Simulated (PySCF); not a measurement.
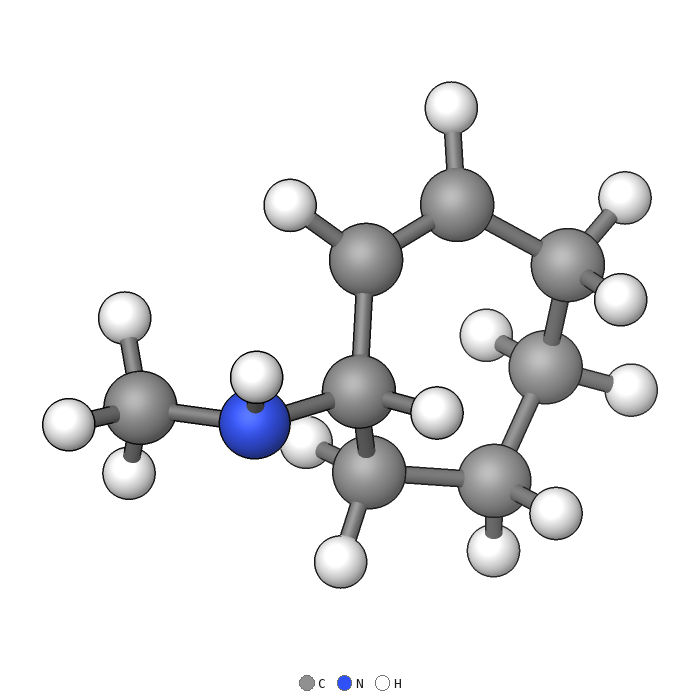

The geometry was computed by an optimisation with PBE0-D3(BJ)/def2-SVP. No frequency run is at hand to confirm it as a minimum. Properties computed with PBE0/pcSseg-1 in chloroform (IEF-PCM) (PySCF 2.14.0).

Question: Estimate the HOMO energy (Kohn–Sham orbital).

Answer: −6.32 eV.

Question: Give the dipole moment at this level.

Answer: 0.78 D.

Question: What is the LUMO energy (Kohn–Sham orbital)?

Answer: 0.38 eV.

Time and hardware: the PBE0/pcSseg-1 NMR shielding run behind this (24 atoms in its input) needed 50 s of wall time on one thread (processor not recorded).
